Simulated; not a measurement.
**In2S2 monolayer in a perpendicular field**

Aim: how the In2S2 monolayer screens a field along its normal, and what the field does to its bands. A positive field points along +c.

Main program and level: unnamed code; plane-wave DFT, PBE-D4, built-in PAW, in the first sound run; inputs show where later runs differ.

**1. The structure**

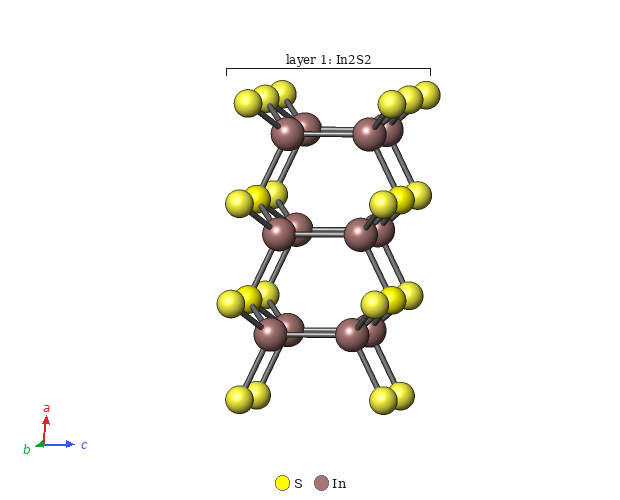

Start, viewed from the side, with the c axis across the page; sulfur yellow, indium brown. 2×1×1 cells are drawn. Some periodic images of atoms are drawn too.

The cell holds 4 atoms: 2 S and 2 In. Its edges and angles: a = 3.900 Å, b = 3.900 Å, c = 41.013 Å, α = 90.0°, β = 90.0°, γ = 120.0°. Vacuum lies along c.

**2. Relaxation**

The starting cell is a guess, so the in-plane lattice and the atoms are relaxed first, with the slab cut off from its images along the normal.

input.yaml

```yaml
crystal:
  lattice:
    - [3.9, 0.0, 0.0]
    - [-1.95, 3.3774990748, 0.0]
    - [0.0, 0.0, 41.0125560965]
  atoms:
    - { symbol: S, position: [0.3333333333, 0.6666666667, 0.4388899818] }
    - { symbol: In, position: [0.0, 0.0, 0.465376457] }
    - { symbol: In, position: [0.0, 0.0, 0.534623543] }
    - { symbol: S, position: [0.3333333333, 0.6666666667, 0.5611100182] }
  periodic: [true, true, false]
kpoints:
  mp_grid: { grid: [12, 12, 1] }
hamiltonian:
  xc: pbe
  dispersion: d4
scf:
  occupations: { method: fermi_dirac, width: 0.05 }
  convergence: { dr2_threshold: 1.0e-09 }
relax:
  f_tol: 0.004
  max_steps: 90
  cell: {}
output:
  write_potential: true
  write_density: true
  volumetric_format: npy
```

Started as:

```console
$ dft run input.yaml --threads 2 --pin off --max-ram 3072MiB --backend cpu --events-out ev --progress --plain --runs-dir out
```

Numbers of over 12 decimals in the logs are rounded to 6 here.

The program printed:

```text
Warning: relax.cell: scf.convergence.dr2_threshold = 1e-9 eV is looser than the 1.77480525013e-10 eV advised for a relaxation that steers and ends on the stress (1e-10 eV for each atom of the cell: 4, times the square of relax.cell.stress_2d_tol = 0.05 N/m over 15.0 Å (the atoms' height at the walk's start and 5 Å past either face), 3.331e-2 GPa, over a crystal's default 0.05). What an SCF threshold leaves in a stress goes as its square root, and in the free energy as the threshold itself, and one threshold admits the most on a small cell: [figures from the program's tests cut] Set scf.convergence.dr2_threshold to 1.77480525013e-10 eV or tighter. [rest of the remark cut]
Engine: dft, x86_64-unknown-linux-gnu
Pseudopotentials: kind: paw
Pseudopotential: S, paw, valence charge 6, recommended cutoff 420 eV (normal), S.paw
Pseudopotential: In, paw, valence charge 13, recommended cutoff 420 eV (normal), In.paw
Functional definition: PBE
  parameter kappa = 0.804
  parameter beta = 0.066725
  exchange = pbe_x(kappa = kappa, mu = beta*pi^2/3)
  correlation = pbe_c(beta = beta)
Crystal: 4 atoms, lattice volume = 540.227 Å³
Basis set: ecut = 420 eV, 10709 PW (Γ), exchange–correlation on 54×54×576 points (8 copies of the dense FFT grid, shifted against one another)
Bands: 23, of which v1, the nominal top of the filled ones, is band 19 counted from 1 (18 counted from 0)
Symmetry: 12 space group operations
Space group: P-6m2 (ITA 187), of the structure as read, at distance tolerance 8.1e-5 Å
k-points: 19 of 144 (time reversal used)
Non-local potential: S, projectors of the file, l = 0: 2, l = 1: 2, l = 2: 2
Non-local potential: In, projectors of the file, l = 0: 2, l = 1: 2, l = 2: 2, l = 3: 2
PAW form: soft (Blöchl's): semilocal exchange-correlation on the pseudo side does not see the compensation charge
PAW one-centre angular grid: S, 110 points (default); XC on 64 Gauss nodes
PAW one-centre angular grid: In, 590 points (default); XC on 64 Gauss nodes
Initial density: superposition of atomic densities (neutral atoms: chi_scale 0, normalization atom), corrected by the library's trained network
Initial wavefunctions: pseudopotential atomic-orbital guess
Functional: x = pbe(κ = 0.804, μ = 0.219515), c = pbe(β = 0.066725)
SCF iter   1: F=—  HF=-13002.808891 eV  |F-HF|=—  |Δ(HF+E_count)|=         —  Δρ=9.43e-4  dr2=9.23e-3  ethr=1.77e-3  ⟨swp⟩=12.5  Hψ=3259  notcnv=0
preconditioner: auto → Resta (q_TF=auto, 1.753 Å⁻¹)  ε∞=1.5  [insulator: Δε(μ)=1.500 eV  Ē_g=13.478 eV  σ=0.050 eV  W_gap=1.00  n_scr=22 (ndim 8)  ℏωp=9.8 eV  f_vac=0.783  D(μ)=0.00/eV (n_scr^D=0)  ε∞_Penn≈1.5  vacuum switching on, ρ_ref=1.3e-2 e/Å³]
SCF iter   2: F=—  HF=-13002.808924 eV  |F-HF|=—  |Δ(HF+E_count)|=   3.25e-5  Δρ=3.34e-4  dr2=2.54e-3  ethr=2.43e-5  ⟨swp⟩=3.6  Hψ=1378  notcnv=0
SCF iter   3: F=—  HF=-13002.808833 eV  |F-HF|=—  |Δ(HF+E_count)|=   9.08e-5  Δρ=1.98e-4  dr2=3.21e-4  ethr=6.69e-6  ⟨swp⟩=3.5  Hψ=861  notcnv=0
SCF iter   4: F=—  HF=-13002.809201 eV  |F-HF|=—  |Δ(HF+E_count)|=   3.68e-4  Δρ=7.58e-5  dr2=3.90e-5  ethr=8.46e-7  ⟨swp⟩=3.3  Hψ=921  notcnv=0
SCF iter   5: F=—  HF=-13002.809293 eV  |F-HF|=—  |Δ(HF+E_count)|=   9.19e-5  Δρ=1.89e-5  dr2=2.24e-6  ethr=1.03e-7  ⟨swp⟩=2.7  Hψ=726  notcnv=0
SCF iter   6: F=—  HF=-13002.809379 eV  |F-HF|=—  |Δ(HF+E_count)|=   8.60e-5  Δρ=3.90e-6  dr2=7.07e-8  ethr=5.89e-9  ⟨swp⟩=3.2  Hψ=920  notcnv=0
SCF iter   7: F=—  HF=-13002.809379 eV  |F-HF|=—  |Δ(HF+E_count)|=   1.32e-7  Δρ=5.17e-7  dr2=1.51e-9  ethr=1.86e-10  ⟨swp⟩=3.0  Hψ=952  notcnv=0
SCF iter   8: F=-13002.809379 eV  HF=-13002.809379 eV  |F-HF|=7.86e-10  |Δ(HF+E_count)|=   6.85e-9  Δρ=1.55e-7  dr2=1.52e-10  ethr=2.63e-12  ⟨swp⟩=12.0  Hψ=3763  notcnv=0
SCF 1 converged in 8 iterations: F = -13002.809379 eV  dr2 = 1.52e-10
  greatest PAW one-centre occupation: 0.982 electrons in one spin orbital (limit 2), on the In atom at site 2 (counted from 0), in its partial waves of l = 2
relax step   1: F+E_penalty+E_count = -13002.80937941 eV  Δ(F+E_penalty+E_count) = +0.000e0 eV  max|allowed force component| = 7.890e-1 eV/Å  Δτ_max = 0.0000 Å  P = +1.302 N/m  Ω = 540.227 Å³  fix = [c, alpha, beta]  reactions: c +0.000 N/m  (8 SCF iters, accepted)
Crystal: 4 atoms, lattice volume = 532.240 Å³
Basis set: ecut = 420 eV, 10505 PW (Γ), exchange–correlation on 54×54×576 points (8 copies of the dense FFT grid, shifted against one another)
Initial density: handed on by an earlier stage of this run
Initial wavefunctions: those handed on with the density
iter 1 solved again at ethr=1.46e-4 eV; its pass at ethr=3.10e-3 eV (dr2=5.56e-2 eV) is discarded
SCF iter   1: F=—  HF=-13002.827619 eV  |F-HF|=—  |Δ(HF+E_count)|=         —  Δρ=2.63e-3  dr2=5.60e-2  ethr=1.46e-4  ⟨swp⟩=2.3  Hψ=3639  notcnv=0
preconditioner: auto → Resta (q_TF=auto, 1.757 Å⁻¹)  ε∞=1.6  [insulator: Δε(μ)=2.013 eV  Ē_g=13.349 eV  σ=0.050 eV  W_gap=1.00  n_scr=22 (ndim 8)  ℏωp=9.9 eV  f_vac=0.782  D(μ)=0.00/eV (n_scr^D=0)  ε∞_Penn≈1.6  vacuum switching on, ρ_ref=1.3e-2 e/Å³]
SCF iter   2: F=—  HF=-13002.815367 eV  |F-HF|=—  |Δ(HF+E_count)|=   1.23e-2  Δρ=1.56e-3  dr2=2.07e-2  ethr=1.46e-4  ⟨swp⟩=3.6  Hψ=974  notcnv=0
SCF iter   3: F=—  HF=-13002.812062 eV  |F-HF|=—  |Δ(HF+E_count)|=   3.30e-3  Δρ=6.77e-4  dr2=5.45e-3  ethr=5.45e-5  ⟨swp⟩=3.9  Hψ=1009  notcnv=0
SCF iter   4: F=—  HF=-13002.811141 eV  |F-HF|=—  |Δ(HF+E_count)|=   9.21e-4  Δρ=2.94e-4  dr2=6.92e-4  ethr=1.44e-5  ⟨swp⟩=2.4  Hψ=764  notcnv=0
SCF iter   5: F=—  HF=-13002.811052 eV  |F-HF|=—  |Δ(HF+E_count)|=   8.92e-5  Δρ=5.66e-5  dr2=2.81e-5  ethr=1.82e-6  ⟨swp⟩=2.5  Hψ=791  notcnv=0
SCF iter   6: F=—  HF=-13002.811091 eV  |F-HF|=—  |Δ(HF+E_count)|=   3.91e-5  Δρ=7.04e-6  dr2=7.36e-7  ethr=7.40e-8  ⟨swp⟩=2.7  Hψ=891  notcnv=0
SCF iter   7: F=—  HF=-13002.811165 eV  |F-HF|=—  |Δ(HF+E_count)|=   7.35e-5  Δρ=2.01e-6  dr2=2.43e-8  ethr=1.94e-9  ⟨swp⟩=3.1  Hψ=964  notcnv=0
SCF iter   8: F=—  HF=-13002.811165 eV  |F-HF|=—  |Δ(HF+E_count)|=   7.01e-9  Δρ=3.91e-7  dr2=1.77e-9  ethr=6.40e-11  ⟨swp⟩=3.2  Hψ=1131  notcnv=0
SCF iter   9: F=-13002.811165 eV  HF=-13002.811165 eV  |F-HF|=1.49e-10  |Δ(HF+E_count)|=  1.13e-10  Δρ=9.52e-8  dr2=3.86e-11  ethr=2.63e-12  ⟨swp⟩=10.7  Hψ=3417  notcnv=0
SCF 2 converged in 9 iterations: F = -13002.811165 eV  dr2 = 3.86e-11
  greatest PAW one-centre occupation: 0.982 electrons in one spin orbital (limit 2), on the In atom at site 1 (counted from 0), in its partial waves of l = 2
relax step   2: F+E_penalty+E_count = -13002.81116452 eV  Δ(F+E_penalty+E_count) = -1.785e-3 eV  max|allowed force component| = 1.102e0 eV/Å  Δτ_max = 0.0880 Å  P = -0.864 N/m  Ω = 532.240 Å³  energy of the carried Pulay correction = +3.284e-4 eV  fix = [c, alpha, beta]  reactions: c +0.000 N/m  (9 SCF iters, accepted)
Crystal: 4 atoms, lattice volume = 533.195 Å³
Basis set: ecut = 420 eV, 10553 PW (Γ), exchange–correlation on 54×54×576 points (8 copies of the dense FFT grid, shifted against one another)
iter 1 solved again at ethr=2.88e-5 eV; its pass at ethr=3.10e-3 eV (dr2=1.09e-2 eV) is discarded
SCF iter   1: F=—  HF=-13002.875820 eV  |F-HF|=—  |Δ(HF+E_count)|=         —  Δρ=2.05e-3  dr2=1.10e-2  ethr=2.88e-5  ⟨swp⟩=3.2  Hψ=3799  notcnv=0
preconditioner: auto → Resta (q_TF=auto, 1.757 Å⁻¹)  ε∞=1.5  [insulator: Δε(μ)=1.863 eV  Ē_g=13.377 eV  σ=0.050 eV  W_gap=1.00  n_scr=22 (ndim 8)  ℏωp=9.9 eV  f_vac=0.780  D(μ)=0.00/eV (n_scr^D=0)  ε∞_Penn≈1.5  vacuum switching on, ρ_ref=1.3e-2 e/Å³]
SCF iter   2: F=—  HF=-13002.872863 eV  |F-HF|=—  |Δ(HF+E_count)|=   2.96e-3  Δρ=8.74e-4  dr2=2.19e-3  ethr=2.88e-5  ⟨swp⟩=2.2  Hψ=656  notcnv=0
SCF iter   3: F=—  HF=-13002.872663 eV  |F-HF|=—  |Δ(HF+E_count)|=   2.00e-4  Δρ=1.71e-4  dr2=1.01e-4  ethr=5.77e-6  ⟨swp⟩=2.8  Hψ=833  notcnv=0
SCF iter   4: F=—  HF=-13002.872669 eV  |F-HF|=—  |Δ(HF+E_count)|=   5.45e-6  Δρ=4.36e-5  dr2=1.53e-5  ethr=2.66e-7  ⟨swp⟩=2.9  Hψ=975  notcnv=0
SCF iter   5: F=—  HF=-13002.872622 eV  |F-HF|=—  |Δ(HF+E_count)|=   4.68e-5  Δρ=2.90e-5  dr2=2.38e-5  ethr=4.03e-8  ⟨swp⟩=3.1  Hψ=973  notcnv=0
SCF iter   6: F=—  HF=-13002.872617 eV  |F-HF|=—  |Δ(HF+E_count)|=   5.20e-6  Δρ=4.09e-6  dr2=1.08e-7  ethr=4.03e-8  ⟨swp⟩=3.1  Hψ=798  notcnv=0
SCF iter   7: F=—  HF=-13002.872696 eV  |F-HF|=—  |Δ(HF+E_count)|=   7.88e-5  Δρ=1.30e-6  dr2=1.38e-8  ethr=2.85e-10  ⟨swp⟩=3.1  Hψ=1059  notcnv=0
SCF iter   8: F=-13002.872696 eV  HF=-13002.872696 eV  |F-HF|=5.31e-10  |Δ(HF+E_count)|=   6.27e-9  Δρ=3.38e-7  dr2=6.08e-10  ethr=2.63e-12  ⟨swp⟩=9.7  Hψ=4066  notcnv=0
SCF 3 converged in 8 iterations: F = -13002.872696 eV  dr2 = 6.08e-10
relax step   3: F+E_penalty+E_count = -13002.87269573 eV  Δ(F+E_penalty+E_count) = -6.153e-2 eV  max|allowed force component| = 5.324e-2 eV/Å  Δτ_max = 0.0716 Å  P = -0.111 N/m  Ω = 533.195 Å³  energy of the carried Pulay correction = +2.889e-4 eV  fix = [c, alpha, beta]  reactions: c +0.000 N/m  (8 SCF iters, accepted)
[...]
relax step   4: F+E_penalty+E_count = -13002.87315543 eV  Δ(F+E_penalty+E_count) = -4.597e-4 eV  max|allowed force component| = 1.077e-2 eV/Å  Δτ_max = 0.0048 Å  P = -0.055 N/m  Ω = 532.529 Å³  energy of the carried Pulay correction = +3.165e-4 eV  fix = [c, alpha, beta]  reactions: c +0.000 N/m  (6 SCF iters, accepted)
[...]
relax step   5: F+E_penalty+E_count = -13002.87322752 eV  Δ(F+E_penalty+E_count) = -7.210e-5 eV  max|allowed force component| = 3.163e-4 eV/Å  Δτ_max = 0.0013 Å  P = -0.003 N/m  Ω = 531.847 Å³  energy of the carried Pulay correction = +3.447e-4 eV  fix = [c, alpha, beta]  reactions: c +0.000 N/m  (6 SCF iters, accepted)
Initial wavefunctions: pseudopotential atomic-orbital guess (no wavefunctions were taken with the density)
iter 1 solved again at ethr=1.52e-7 eV; its pass at ethr=3.10e-3 eV (dr2=5.78e-5 eV) is discarded
SCF iter   1: F=—  HF=-13002.872862 eV  |F-HF|=—  |Δ(HF+E_count)|=         —  Δρ=1.05e-5  dr2=1.02e-7  ethr=1.52e-7  ⟨swp⟩=5.1  Hψ=5354  notcnv=0
preconditioner: auto → Resta (q_TF=auto, 1.757 Å⁻¹)  ε∞=1.6  [insulator: Δε(μ)=1.878 eV  Ē_g=13.368 eV  σ=0.050 eV  W_gap=1.00  n_scr=22 (ndim 8)  ℏωp=9.9 eV  f_vac=0.781  D(μ)=0.00/eV (n_scr^D=0)  ε∞_Penn≈1.6  vacuum switching on, ρ_ref=1.3e-2 e/Å³]
SCF iter   2: F=—  HF=-13002.872903 eV  |F-HF|=—  |Δ(HF+E_count)|=   4.13e-5  Δρ=4.81e-6  dr2=2.10e-8  ethr=2.68e-10  ⟨swp⟩=4.3  Hψ=1435  notcnv=0
SCF iter   3: F=—  HF=-13002.872903 eV  |F-HF|=—  |Δ(HF+E_count)|=   2.82e-8  Δρ=1.02e-6  dr2=5.37e-9  ethr=5.54e-11  ⟨swp⟩=2.7  Hψ=843  notcnv=0
SCF iter   4: F=—  HF=-13002.872903 eV  |F-HF|=—  |Δ(HF+E_count)|=  7.80e-10  Δρ=4.16e-7  dr2=3.35e-9  ethr=1.41e-11  ⟨swp⟩=3.5  Hψ=904  notcnv=0
SCF iter   5: F=-13002.872903 eV  HF=-13002.872903 eV  |F-HF|=1.06e-10  |Δ(HF+E_count)|=  4.78e-10  Δρ=1.49e-7  dr2=2.28e-10  ethr=2.63e-12  ⟨swp⟩=13.4  Hψ=4145  notcnv=0
SCF 6 converged in 5 iterations: F = -13002.872903 eV  dr2 = 2.28e-10
relax step   6: F+E_penalty+E_count = -13002.87290311 eV  Δ(F+E_penalty+E_count) = +3.244e-4 eV  max|allowed force component| = 2.378e-4 eV/Å  Δτ_max = 0.0000 Å  P = -0.004 N/m  Ω = 531.847 Å³  fix = [c, alpha, beta]  reactions: c +0.000 N/m  stress off target by 3.73e-3 N/m on what of the cell is left free  SCF on the basis re-selected at this cell (its energy is not comparable with the rows above)  (5 SCF iters)
basis re-selected at this cell: Δ(F+E_penalty+E_count) = +3.244e-4 eV, ΔP = -0.001 N/m vs the last step (what re-selecting the basis moved, of the pressure what is left beyond the Pulay correction that the steps carried, after the strain that the cell walked since its last selection, with what the two solves' SCF thresholds leave and, on support functions, any second-order correction that the steps lacked; it is no m [...]
SCF converged after 5 iterations
Free energy (F): -13002.872903 eV
Harris-Foulkes:  -13002.872903 eV  (|F-HF|=1.06e-10)
Internal energy: -13002.872903 eV  (E = F + TS)
E sigma→0 (E₀):  -13002.872903 eV
Fermi energy:    -5.389923 eV
--- Per-component energies (eV) ---
  E_band       = -596.463732
  E_kinetic    = 698.110074
  E_local      = -83730.149692  (includes V_loc(G=0)·N_el)
  E_nonlocal   = 792.347747
  E_hartree    = 41316.871668
  E_xc         = -623.500362
  E_vxc        = -371.712732  (∫ρ·V_xc dr)
  E_paw        = -9511.880191  (= ΣΔE_a)
  E_vpaw       = -618.804123  (= ΣTr[D̂ρ^β])
  E_aug_tail   = 0.000056  (compensation charges beyond the density's cutoff)
  E_ewald      = 38056.270358
  E_disp       = -0.942560  (pairwise vdW)
  E_smearing   = -0.000000  (= −TS)
  E_closure    = 0.000000  (closes the sum)
  Σ components = -13002.872903   (vs F -13002.872903, Δ=0.00e0)
--- Forces (eV/Å), atoms counted from 1 ---
  atom   1  S      0.00000000     0.00000000     0.00023784
  atom   2  In    -0.00000000    -0.00000000     0.00012219
  atom   3  In    -0.00000000    -0.00000000    -0.00012219
  atom   4  S      0.00000000     0.00000000    -0.00023784
  max |Σ_I F_I| component: 9.71e-17 eV/Å
--- 2D stress c σ (N/m, compression-positive) ---
       -0.003733      -0.000000      -0.000000
       -0.000000      -0.003733      -0.000000
        0.000000       0.000000       0.000000
  P = ½ c Tr σ = -0.0037 N/m
--- Band table (eV; the first three rows and the last of 19) ---
  k-point 0: bands = [... 15 lower, -7.1174, -7.0557, -7.0557, -6.4988, -4.5353, -3.1001, -0.7733, -0.7733]
  k-point 1: bands = [... 15 lower, -7.4033, -7.1976, -7.1271, -6.4527, -4.2195, -2.7610, -1.2121, -0.7092]
  k-point 2: bands = [... 15 lower, -7.9856, -7.4046, -7.3123, -6.4132, -3.6853, -2.4417, -1.6272, -0.6847]
  k-point 18: bands = [... 15 lower, -9.3604, -8.1960, -7.7852, -7.3003, -3.6826, -2.8527, -2.1412, -1.0973]
--- Relaxed structure (5 steps of the walk, 5 accepted, 1 SCFs on fresh bases) ---
  F+E_penalty+E_count = -13002.87290311 eV   max|allowed force component| = 2.378e-4 eV/Å   (the final SCF, on the basis selected at the relaxed cell)
  cell:  # Å, volume = 531.8468 Å³
    - [3.869631, 0.0, 0.0]
    - [-1.934815, 3.351199, 0.0]
    - [0.0, 0.0, 41.0125560965]
  atoms:
    - { symbol: S, position: [0.333333, 0.666667, 0.436785] }
    - { symbol: In, position: [0, -3.700743415524895e-17, 0.465924] }
    - { symbol: In, position: [0, -3.700743415524895e-17, 0.534076] }
    - { symbol: S, position: [0.333333, 0.666667, 0.563215] }
```

The job ended after 37 s (2 threads of Intel Xeon 6975P-C (Granite Rapids), shared host; peak memory 0.84 GiB; 72 s of CPU time).

Step by step:

```csv
step,energy less that of the first step (eV),largest force component (eV/Å),volume (Å³)
1,0.0000,0.7890,540.23
2,-0.0018,1.1020,532.24
3,-0.0633,0.0532,533.20
4,-0.0638,0.0108,532.53
5,-0.0638,0.0003,531.85
6*,-0.0635,0.0002,531.85
```

Relaxation steps marked * repeat the geometry before them on a plane-wave basis chosen anew for their cell, so energy and pressure can jump there.

The run keeps the 12 symmetry operations that it works with, so distortions that break them were not tested.

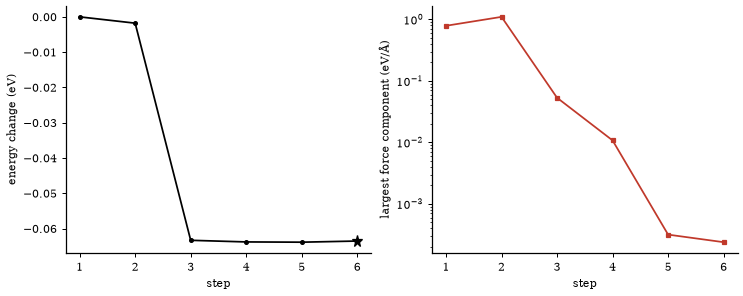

Energy and largest force along the relaxation. Stars mark steps on a basis chosen anew.

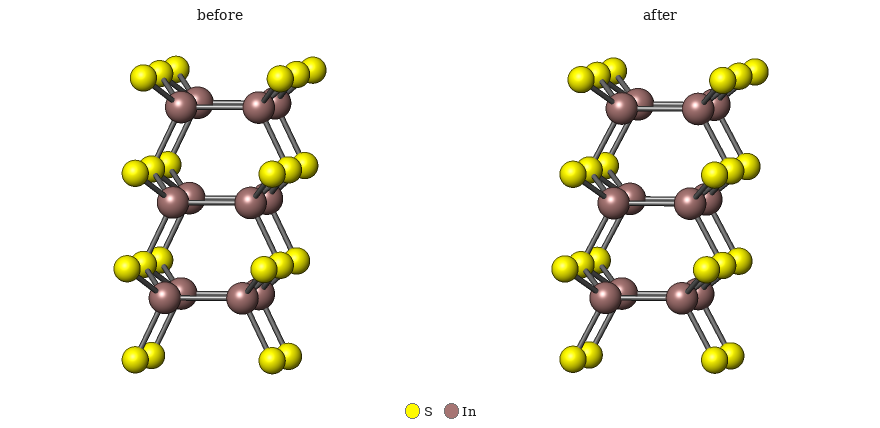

The structure before and after the relaxation, drawn at the same scale.

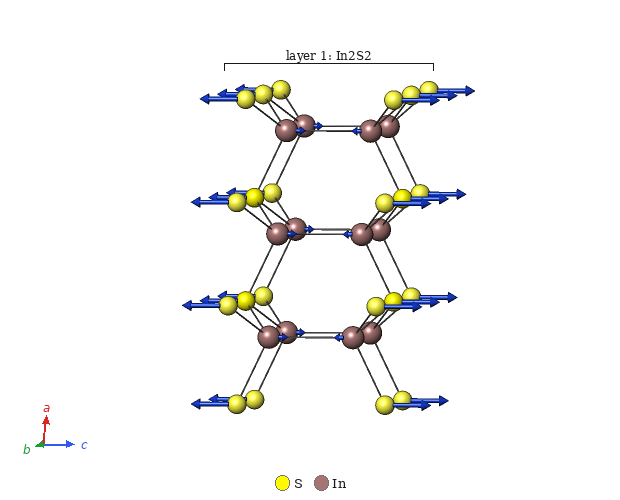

Displacements in the relaxation, exaggerated, measured against the changing cell; the longest in the cell stands for 0.09 Å. 2×1×1 cells are drawn. Some periodic images of atoms are drawn too.

| cell as run | before | after | change |
| --- | --- | --- | --- |
| a (Å) | 3.900 | 3.870 | -0.8 % |
| b (Å) | 3.900 | 3.870 | -0.8 % |

The atoms that moved most (Å, along periodic axes as changes of fractional coordinates times the final cell, across vacuum about the mean position):

```
atom     dx     dy      dz  length
  S1  0.000  0.000  -0.086   0.086
  S4  0.000  0.000   0.086   0.086
 In2  0.000  0.000   0.022   0.022
 In3  0.000  0.000  -0.022   0.022
```

Final coordinates:

```cif
data_structure
_symmetry_space_group_name_H-M 'P 1'
_symmetry_Int_Tables_number 1
_cell_length_a 3.8696
_cell_length_b 3.8696
_cell_length_c 41.0126
_cell_angle_alpha 90.000
_cell_angle_beta 90.000
_cell_angle_gamma 120.000
_cell_volume 531.85
loop_
_atom_site_label
_atom_site_type_symbol
_atom_site_fract_x
_atom_site_fract_y
_atom_site_fract_z
_atom_site_occupancy
S1 S 0.33333 0.66667 0.43679 1
In2 In 0.00000 0.00000 0.46592 1
In3 In 0.00000 0.00000 0.53408 1
S4 S 0.33333 0.66667 0.56321 1
```

This step gave:

```
gap on the k-mesh : 1.878 eV
```

The lattice constant a goes from 3.900 to 3.870 Å.

(Part 1 of 3 ends here.)

[Logs are printed without paths, hosts, clocks, repeated set-up lines and the standing remarks that a program may print on its own settings, such as how far it seeks lower states.]

[Hosts, paths, dates, database ids (printed as entryN), source tags and the programs' standing remarks are cut or masked in the printed files.]

[Maps of the electrostatic potential energy from the program leave out the sawtooth potential of an applied field or a dipole correction, so their vacuum need not be flat; planar profiles and work functions include it.]
